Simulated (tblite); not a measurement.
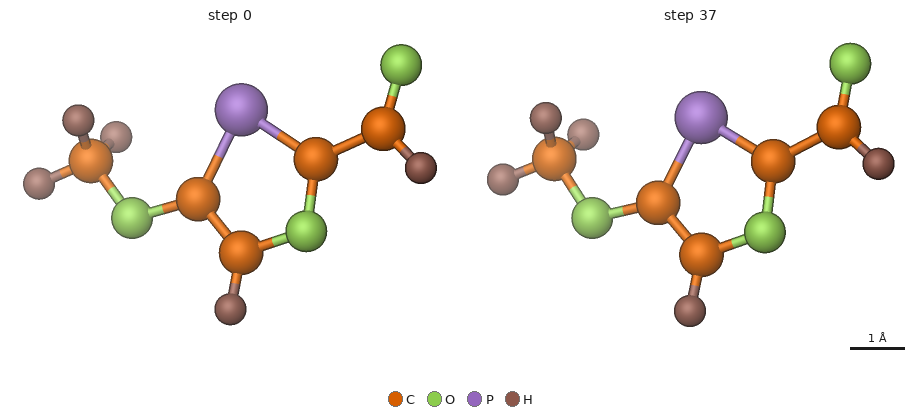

The structure of C5H5O3P before (left) and after (right) a relaxation, at one scale.

Style: ball-and-stick. Shown at a tilt.

These are results of GFN2-xTB geometry optimisation, gas phase (tblite 0.8.0), not measurements. 

Question: What changed between the two?

Answer: The atom that moves furthest after the best rigid fit is an O atom (0.23 Å). Largest moves by element: O 0.23 Å, H 0.15 Å, P 0.15 Å, C 0.10 Å. Some distances before and after: C–P 1.839 → 1.737 Å, C–P 1.850 → 1.782 Å, C–O 1.363 → 1.327 Å, C–O 1.236 → 1.209 Å. Among the angles between lasting bonds that change: O–C–C 118.0° → 121.8°, C–P–C 83.3° → 86.5°, H–C–H 106.8° → 109.9°. Over 37 geometry steps the energy falls by 34.1 kJ/mol. The run took 0.19 s on 1 thread of Arm Neoverse V2, on a shared host.
